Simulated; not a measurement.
**Geometry relaxation of EuS2 (part 1 of 2)**

System: EuS2 (6 atoms in the cell).
Method: DFT PBE, scalar-relativistic, plane waves, PAW, spin-polarised.

The structure was built on a prototype by a generator; it need not be a known phase. It belongs to a series of runs on one base structure; here: volume 24.547 Å³/atom. Figures and captions count atoms from 1; the log counts them from 0 in places.

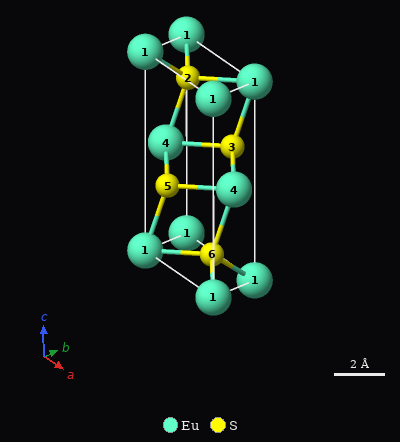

*The structure as given in the input (ball-and-stick view of the reduced cell, seen slightly off an axis; atoms are numbered from 1 in the order of the input). An atom can appear more than once, as a periodic image.*

### Input
```yaml
crystal:
  lattice:
    - [2.3527953962, 1.3583870553, 3.8401912245]
    - [-2.3527953962, 1.3583870553, 3.8401912245]
    - [0.0, -5.4335482213, 7.6803824489]
  atoms:
    - { symbol: Eu, position: [0.0, 0.0, 0.0], spin: 6.97 }
    - { symbol: S, position: [0.2499618719, 0.2499618719, 0.124980936] }
    - { symbol: S, position: [0.7500381281, 0.7500381281, 0.375019064] }
    - { symbol: Eu, position: [0.0, 0.0, 0.5], spin: -6.97 }
    - { symbol: S, position: [0.2499618719, 0.2499618719, 0.624980936] }
    - { symbol: S, position: [0.7500381281, 0.7500381281, 0.875019064] }
basis:
  ecutwfc: 420
  ecutrho_ratio: 4
kpoints:
  mp_grid: { grid: [10, 10, 5] }
hamiltonian:
  xc: pbe
scf:
  occupations: { method: gaussian, width: 0.05 }
  lower_state_search: light
output:
  forces: true
  stress: true
  eigenvalues: true
  populations: true
magnetization:
  spin_polarized: true
relax:
  f_tol: 0.02
  max_steps: 40
  cell: { stress_tol: 0.2, fix: [volume] }
```

Hardware: 2 threads of Arm Neoverse V1, 24 GiB of memory available, shared host.

Launched with:
```bash
dft run input.yaml --threads 2 --pin off --max-ram 2662MiB --backend cpu --events-out ev --progress --plain --runs-dir out
```

### Log
```
Eu: projections on atomic orbitals take those of the free atom [Kr 4d10] 4f7 5s2 5p6 5d0 6s2, of charge +0.00 (hamiltonian.pseudopotentials.projection_atoms); the dataset's partial waves leave at most 1.0e-3 of an orbital's norm unspanned inside its sphere
Engine: dft, aarch64-unknown-linux-gnu
Pseudopotentials: kind: paw
Pseudopotential: Eu, paw, valence charge 17, recommended cutoff 420 eV (normal), Eu.paw
Pseudopotential: S, paw, valence charge 6, recommended cutoff 420 eV (normal), S.paw
Functional definition: PBE
  parameter kappa = 0.804
  parameter beta = 0.06672455060314922
  exchange = pbe_x(kappa = kappa, mu = beta*pi^2/3)
  correlation = pbe_c(beta = beta)
Crystal: 6 atoms, lattice volume = 147.279 Å³
Basis set: ecut = 420 eV, 2917 PW (Γ), exchange–correlation on 64×64×128 points (8 copies of the dense FFT grid, shifted against one another)
Bands: 44, of which v1, the nominal top of the filled ones, is band 29 counted from 1 (28 counted from 0)
Symmetry: 4 space group operations
Space group: C2/m (ITA 12), of the structure as read, at distance tolerance 5.3e-5 Å
Magnetic group: BNS 12.63 (UNI 70), of the structure as read, at distance tolerance 5.3e-5 Å
k-points: 141 of 500
Non-local potential: Eu, projectors of the file, l = 0: 3, l = 1: 2, l = 2: 2, l = 3: 3
Non-local potential: S, projectors of the file, l = 0: 2, l = 1: 2, l = 2: 2
PAW form: soft (Blöchl's): semilocal exchange-correlation on the pseudo side does not see the compensation charge
PAW one-centre angular grid: Eu, 590 points (default); XC on 64 Gauss nodes
PAW one-centre angular grid: S, 110 points (default); XC on 64 Gauss nodes
Initial density: superposition of atomic densities (chi_scale 0.1, normalization cell)
Starting moments: Σ|m| = 13.94 μB on 2 of 6 sites
Starting magnetic order: antiferromagnet; a translation exchanges its spin sublattices: spin-degenerate at every k-point
Initial wavefunctions: pseudopotential atomic-orbital guess
Functional: x = pbe(κ = 0.804, μ = 0.2195149727645171), c = pbe(β = 0.06672455060314922)
iter 1 solved again at ethr=2.81e-3 eV; its pass at ethr=3.10e-3 eV (dr2=1.63e0 eV) is discarded
SCF iter   1: F=—  HF=-21147.978504 eV  |F-HF|=—  |Δ(HF+E_count)|=         —  Δρ=1.90e-2 (↑1.90e-2 ↓1.90e-2)  dr2=1.64e0  dr2_m=2.62e-1  M=0.000 μB ∫|m|=13.210 μB  β_m=0.30  ethr=2.81e-3  ⟨swp⟩=2.2  Hψ=31382  notcnv=0
Mixer restart at iter 1: flushing history
preconditioner: auto → Kerker (q_TF=auto, 2.336 Å⁻¹)  [metal: Δε(μ)=0.008 eV  Ē_g=10.529 eV  σ=0.050 eV  W_gap=0.09  n_scr=28 (ndim 8)  ℏωp=22.5 eV  f_vac=0.002  D(μ)=13.97/eV (n_scr^D=178)]
spin=Collinear: Kerker preconditioning applied to the charge; magnetization (m = ρ↑ − ρ↓) channel mixes plain (no charge-response kernel on spin).
SCF iter   2: F=—  HF=-21147.991296 eV  |F-HF|=—  |Δ(HF+E_count)|=   1.28e-2  Δρ=1.41e-2 (↑1.41e-2 ↓1.41e-2)  dr2=9.15e-1  dr2_m=1.42e-1  M=0.000 μB ∫|m|=13.281 μB  β_m=0.65  ethr=2.81e-3  ⟨swp⟩=2.0  Hψ=7293  notcnv=0
SCF iter   3: F=—  HF=-21148.117658 eV  |F-HF|=—  |Δ(HF+E_count)|=   1.26e-1  Δρ=3.13e-3 (↑3.13e-3 ↓3.13e-3)  dr2=8.31e-2  dr2_m=3.17e-3  M=0.000 μB ∫|m|=13.527 μB  β_m=0.82  ethr=1.58e-3  ⟨swp⟩=3.1  Hψ=11728  notcnv=0
SCF iter   4: F=—  HF=-21148.179272 eV  |F-HF|=—  |Δ(HF+E_count)|=         —  Δρ=3.26e-3 (↑3.26e-3 ↓3.26e-3)  dr2=5.89e-2  dr2_m=5.52e-3  M=0.000 μB ∫|m|=13.683 μB  β_m=0.82  ethr=1.43e-4  ⟨swp⟩=2.6  Hψ=10504  notcnv=0  defer=803
Mixer restart at iter 4: flushing history
SCF iter   5: F=—  HF=-21148.197091 eV  |F-HF|=—  |Δ(HF+E_count)|=   1.78e-2  Δρ=1.91e-3 (↑1.91e-3 ↓1.91e-3)  dr2=1.32e-2  dr2_m=2.19e-3  M=0.000 μB ∫|m|=13.670 μB  β_m=0.68  ethr=1.02e-4  ⟨swp⟩=3.0  Hψ=12661  notcnv=0  defer=803
SCF iter   6: F=—  HF=-21148.189186 eV  |F-HF|=—  |Δ(HF+E_count)|=   7.90e-3  Δρ=1.04e-3 (↑1.04e-3 ↓1.04e-3)  dr2=1.18e-2  dr2_m=3.61e-4  M=0.000 μB ∫|m|=13.696 μB  β_m=0.84  ethr=2.27e-5  ⟨swp⟩=2.9  Hψ=13116  notcnv=0  defer=838
SCF iter   7: F=—  HF=-21148.193225 eV  |F-HF|=—  |Δ(HF+E_count)|=   4.04e-3  Δρ=2.86e-4 (↑2.86e-4 ↓2.86e-4)  dr2=1.16e-3  dr2_m=1.06e-5  M=0.000 μB ∫|m|=13.706 μB  β_m=0.92  ethr=2.04e-5  ⟨swp⟩=2.3  Hψ=11352  notcnv=0  defer=838
SCF iter   8: F=—  HF=-21148.194570 eV  |F-HF|=—  |Δ(HF+E_count)|=   1.35e-3  Δρ=1.53e-4 (↑1.53e-4 ↓1.53e-4)  dr2=1.48e-4  dr2_m=1.03e-5  M=0.000 μB ∫|m|=13.701 μB  β_m=0.96  ethr=2.00e-6  ⟨swp⟩=2.1  Hψ=8558  notcnv=0  defer=840
SCF iter   9: F=—  HF=-21148.194821 eV  |F-HF|=—  |Δ(HF+E_count)|=   2.51e-4  Δρ=3.83e-5 (↑3.83e-5 ↓3.83e-5)  dr2=1.16e-5  dr2_m=4.46e-7  M=0.000 μB ∫|m|=13.699 μB  β_m=0.98  ethr=2.56e-7  ⟨swp⟩=2.0  Hψ=10030  notcnv=0  defer=840
SCF iter  10: F=—  HF=-21148.188979 eV  |F-HF|=—  |Δ(HF+E_count)|=   5.84e-3  Δρ=9.80e-6 (↑9.80e-6 ↓9.80e-6)  dr2=4.08e-7  dr2_m=3.19e-8  M=0.000 μB ∫|m|=13.698 μB  β_m=0.99  ethr=2.01e-8  ⟨swp⟩=2.0  Hψ=10315  notcnv=0  defer=840
SCF iter  11: F=—  HF=-21148.188981 eV  |F-HF|=—  |Δ(HF+E_count)|=   1.81e-6  Δρ=7.67e-6 (↑7.67e-6 ↓7.67e-6)  dr2=1.71e-7  dr2_m=3.81e-8  M=0.000 μB ∫|m|=13.698 μB  β_m=1.00  ethr=7.04e-10  ⟨swp⟩=2.0  Hψ=10326  notcnv=0  defer=840
SCF iter  12: F=—  HF=-21148.188981 eV  |F-HF|=—  |Δ(HF+E_count)|=   2.74e-7  Δρ=1.21e-6 (↑1.21e-6 ↓1.21e-6)  dr2=4.05e-9  dr2_m=7.34e-10  M=0.000 μB ∫|m|=13.698 μB  β_m=1.00  ethr=2.95e-10  ⟨swp⟩=2.0  Hψ=10337  notcnv=0  defer=840
SCF iter  13: F=-21148.188981 eV  HF=-21148.188981 eV  |F-HF|=5.10e-9  |Δ(HF+E_count)|=   1.88e-8  Δρ=1.38e-6 (↑1.38e-6 ↓1.38e-6)  dr2=5.85e-9  dr2_m=1.24e-9  M=0.000 μB ∫|m|=13.698 μB  ethr=6.99e-12  ⟨swp⟩=8.2  Hψ=26241  notcnv=0
SCF 1 converged in 13 iterations: F = -21148.188981 eV  dr2 = 5.85e-9
  greatest PAW one-centre occupation: 0.999 electrons in one spin orbital (limit 2), on the Eu atom at site 3 (counted from 0), in its partial waves of l = 0
relax step   1: F+E_penalty+E_count = -21148.18898095 eV  Δ(F+E_penalty+E_count) = +0.000e0 eV  max|allowed force component| = 2.615e-2 eV/Å  Δτ_max = 0.0000 Å  P = -0.227 GPa  Ω = 147.279 Å³  fix = [volume]  reactions: volume -0.227 GPa  (13 SCF iters, dr2 threshold 1.00e-7 eV, accepted)
Basis set: ecut = 420 eV, 2919 PW (Γ), exchange–correlation on 64×64×128 points (8 copies of the dense FFT grid, shifted against one another)
Initial density: handed on by an earlier stage of this run
Starting moments: Σ|m| = 13.94 μB on 2 of 6 sites; this step starts from the density that it was given
Initial wavefunctions: those handed on with the density
iter 1 solved again at ethr=1.08e-6 eV; its pass at ethr=3.10e-3 eV (dr2=6.24e-4 eV) is discarded
SCF iter   1: F=—  HF=-21148.190860 eV  |F-HF|=—  |Δ(HF+E_count)|=         —  Δρ=9.91e-4 (↑9.91e-4 ↓9.91e-4)  dr2=9.86e-4  dr2_m=1.13e-3  M=0.000 μB ∫|m|=13.720 μB  β_m=0.65  ethr=1.08e-6  ⟨swp⟩=4.4  Hψ=31820  notcnv=0  defer=7
eigensolver tolerance schedule calibrated: the retry pair's looser diagonalisation under-reported the residual by θ = 0.37 (0.11/decade); ethr = c·dr2/N_el runs at the constant in force after the calibration composes with the one it found (an armed cap, an earlier calibration), c = 8.9e-2
preconditioner: auto → Kerker (q_TF=auto, 2.336 Å⁻¹)  [metal: Δε(μ)=0.005 eV  Ē_g=10.471 eV  σ=0.050 eV  W_gap=0.06  n_scr=28 (ndim 8)  ℏωp=22.5 eV  f_vac=0.052  D(μ)=12.37/eV (n_scr^D=140)]
spin=Collinear: Kerker preconditioning applied to the charge; magnetization (m = ρ↑ − ρ↓) channel mixes plain (no charge-response kernel on spin).
SCF iter   2: F=—  HF=-21148.191664 eV  |F-HF|=—  |Δ(HF+E_count)|=   8.04e-4  Δρ=4.08e-4 (↑4.08e-4 ↓4.08e-4)  dr2=2.34e-4  dr2_m=1.82e-4  M=0.000 μB ∫|m|=13.725 μB  β_m=0.65  ethr=1.08e-6  ⟨swp⟩=2.1  Hψ=9606  notcnv=0
SCF iter   3: F=—  HF=-21148.191784 eV  |F-HF|=—  |Δ(HF+E_count)|=   1.20e-4  Δρ=5.45e-5 (↑5.45e-5 ↓5.45e-5)  dr2=9.37e-6  dr2_m=1.24e-6  M=0.000 μB ∫|m|=13.729 μB  β_m=0.82  ethr=3.57e-7  ⟨swp⟩=2.0  Hψ=10219  notcnv=0
SCF iter   4: F=—  HF=-21148.191791 eV  |F-HF|=—  |Δ(HF+E_count)|=   6.20e-6  Δρ=2.59e-5 (↑2.59e-5 ↓2.59e-5)  dr2=1.94e-6  dr2_m=4.12e-7  M=0.000 μB ∫|m|=13.730 μB  β_m=0.68  ethr=1.43e-8  ⟨swp⟩=2.0  Hψ=9789  notcnv=0
SCF iter   5: F=—  HF=-21148.191790 eV  |F-HF|=—  |Δ(HF+E_count)|=   4.69e-7  Δρ=5.91e-6 (↑5.91e-6 ↓5.91e-6)  dr2=1.91e-7  dr2_m=6.11e-9  M=0.000 μB ∫|m|=13.730 μB  β_m=0.78  ethr=2.97e-9  ⟨swp⟩=2.0  Hψ=10351  notcnv=0
SCF iter   6: F=—  HF=-21148.191790 eV  |F-HF|=—  |Δ(HF+E_count)|=   5.98e-8  Δρ=1.32e-5 (↑1.32e-5 ↓1.32e-5)  dr2=5.95e-7  dr2_m=1.13e-7  M=0.000 μB ∫|m|=13.731 μB  β_m=0.89  ethr=2.92e-10  ⟨swp⟩=2.2  Hψ=9011  notcnv=0
iter 7 did not close the SCF: its close was put off until two iterations running show no level that it waits for move by more than its bar (scf_convergence_deferred on its scf_iter line)
SCF iter   7: F=-21148.191790 eV  HF=-21148.191790 eV  |F-HF|=1.23e-7  |Δ(HF+E_count)|=   1.43e-8  Δρ=5.94e-6 (↑5.94e-6 ↓5.94e-6)  dr2=1.21e-7  dr2_m=2.27e-8  M=0.000 μB ∫|m|=13.730 μB  β_m=0.94  ethr=2.92e-10  ⟨swp⟩=8.2  Hψ=28912  notcnv=0
iter 8 did not close the SCF: its close was put off until two iterations running show no level that it waits for move by more than its bar (scf_convergence_deferred on its scf_iter line)
SCF iter   8: F=-21148.191790 eV  HF=-21148.191790 eV  |F-HF|=1.92e-9  |Δ(HF+E_count)|=   4.45e-9  Δρ=8.67e-7 (↑8.67e-7 ↓8.67e-7)  dr2=2.20e-9  dr2_m=4.84e-10  M=0.000 μB ∫|m|=13.730 μB  β_m=0.97  ethr=1.86e-10  ⟨swp⟩=2.0  Hψ=16193  notcnv=0
SCF iter   9: F=-21148.191790 eV  HF=-21148.191790 eV  |F-HF|=3.55e-9  |Δ(HF+E_count)|=  1.49e-10  Δρ=1.06e-6 (↑1.06e-6 ↓1.06e-6)  dr2=3.58e-9  dr2_m=7.33e-10  M=0.000 μB ∫|m|=13.730 μB  ethr=3.37e-12  ⟨swp⟩=1.0  Hψ=12972  notcnv=0
SCF 2 converged in 9 iterations: F = -21148.191790 eV  dr2 = 3.58e-9
relax step   2: F+E_penalty+E_count = -21148.19179016 eV  Δ(F+E_penalty+E_count) = -2.809e-3 eV  max|allowed force component| = 1.286e-3 eV/Å  Δτ_max = 0.0010 Å  P = -0.225 GPa  Ω = 147.279 Å³  energy of the carried Pulay correction = -1.893e-17 eV  fix = [volume]  reactions: volume -0.225 GPa  (9 SCF iters, dr2 threshold 5.18e-7 eV, accepted)
Basis set: ecut = 420 eV, 2865 PW (Γ), exchange–correlation on 64×64×128 points (8 copies of the dense FFT grid, shifted against one another)
iter 1 solved again at ethr=2.95e-6 eV; its pass at ethr=3.10e-3 eV (dr2=1.71e-3 eV) is discarded
SCF iter   1: F=—  HF=-21148.189184 eV  |F-HF|=—  |Δ(HF+E_count)|=         —  Δρ=2.13e-3 (↑2.13e-3 ↓2.13e-3)  dr2=1.66e-3  dr2_m=5.69e-3  M=0.000 μB ∫|m|=13.749 μB  β_m=0.65  ethr=2.95e-6  ⟨swp⟩=4.1  Hψ=35123  notcnv=0  defer=3
preconditioner: auto → Kerker (q_TF=auto, 2.336 Å⁻¹)  [metal: Δε(μ)=0.004 eV  Ē_g=10.470 eV  σ=0.050 eV  W_gap=0.04  n_scr=28 (ndim 8)  ℏωp=22.5 eV  f_vac=0.050  D(μ)=11.92/eV (n_scr^D=140)]
spin=Collinear: Kerker preconditioning applied to the charge; magnetization (m = ρ↑ − ρ↓) channel mixes plain (no charge-response kernel on spin).
SCF iter   2: F=—  HF=-21148.192944 eV  |F-HF|=—  |Δ(HF+E_count)|=   3.76e-3  Δρ=8.67e-4 (↑8.67e-4 ↓8.67e-4)  dr2=3.75e-4  dr2_m=9.18e-4  M=0.000 μB ∫|m|=13.753 μB  β_m=0.65  ethr=2.86e-6  ⟨swp⟩=3.0  Hψ=10278  notcnv=0  defer=2
SCF iter   3: F=—  HF=-21148.193692 eV  |F-HF|=—  |Δ(HF+E_count)|=   7.48e-4  Δρ=7.01e-5 (↑7.01e-5 ↓7.01e-5)  dr2=2.28e-5  dr2_m=9.19e-7  M=0.000 μB ∫|m|=13.756 μB  β_m=0.82  ethr=6.47e-7  ⟨swp⟩=2.0  Hψ=10267  notcnv=0  defer=2
SCF iter   4: F=—  HF=-21148.193715 eV  |F-HF|=—  |Δ(HF+E_count)|=   2.30e-5  Δρ=3.07e-5 (↑3.07e-5 ↓3.07e-5)  dr2=2.95e-6  dr2_m=4.77e-7  M=0.000 μB ∫|m|=13.757 μB  β_m=0.73  ethr=3.92e-8  ⟨swp⟩=2.0  Hψ=9823  notcnv=0  defer=2
SCF iter   5: F=—  HF=-21148.193716 eV  |F-HF|=—  |Δ(HF+E_count)|=   1.17e-6  Δρ=1.24e-5 (↑1.24e-5 ↓1.24e-5)  dr2=6.69e-7  dr2_m=4.88e-8  M=0.000 μB ∫|m|=13.757 μB  β_m=0.74  ethr=5.09e-9  ⟨swp⟩=2.0  Hψ=10055  notcnv=0  defer=2
SCF iter   6: F=—  HF=-21148.193717 eV  |F-HF|=—  |Δ(HF+E_count)|=   4.64e-7  Δρ=5.48e-6 (↑5.48e-6 ↓5.48e-6)  dr2=1.84e-7  dr2_m=9.50e-9  M=0.000 μB ∫|m|=13.757 μB  β_m=0.85  ethr=1.15e-9  ⟨swp⟩=2.0  Hψ=8687  notcnv=0  defer=2
SCF iter   7: F=—  HF=-21148.193717 eV  |F-HF|=—  |Δ(HF+E_count)|=   1.85e-7  Δρ=2.30e-6 (↑2.30e-6 ↓2.30e-6)  dr2=3.39e-8  dr2_m=1.78e-9  M=0.000 μB ∫|m|=13.757 μB  β_m=0.92  ethr=3.17e-10  ⟨swp⟩=2.0  Hψ=8593  notcnv=0  defer=2
SCF iter   8: F=-21148.193717 eV  HF=-21148.193717 eV  |F-HF|=6.89e-9  |Δ(HF+E_count)|=   3.53e-8  Δρ=1.54e-6 (↑1.54e-6 ↓1.54e-6)  dr2=8.03e-9  dr2_m=1.59e-9  M=0.000 μB ∫|m|=13.757 μB  ethr=5.84e-11  ⟨swp⟩=7.1  Hψ=30546  notcnv=0
SCF 3 converged in 8 iterations: F = -21148.193717 eV  dr2 = 8.03e-9
relax step   3: F+E_penalty+E_count = -21148.19371695 eV  Δ(F+E_penalty+E_count) = -1.927e-3 eV  max|allowed force component| = 1.452e-2 eV/Å  Δτ_max = 0.0158 Å  P = -0.221 GPa  Ω = 147.279 Å³  energy of the carried Pulay correction = -1.514e-17 eV  fix = [volume]  reactions: volume -0.221 GPa  (8 SCF iters, dr2 threshold 1.48e-7 eV, accepted)
Initial wavefunctions: pseudopotential atomic-orbital guess (no wavefunctions were taken with the density)
iter 1 solved again at ethr=7.11e-9 eV; its pass at ethr=3.10e-3 eV (dr2=4.12e-6 eV) is discarded
```

Cost: the PBE fixed-volume relaxation behind this (6 atoms in its input) took 3.8 min on 2 threads of Arm Neoverse V1. The machine was shared, and the program was a development build.
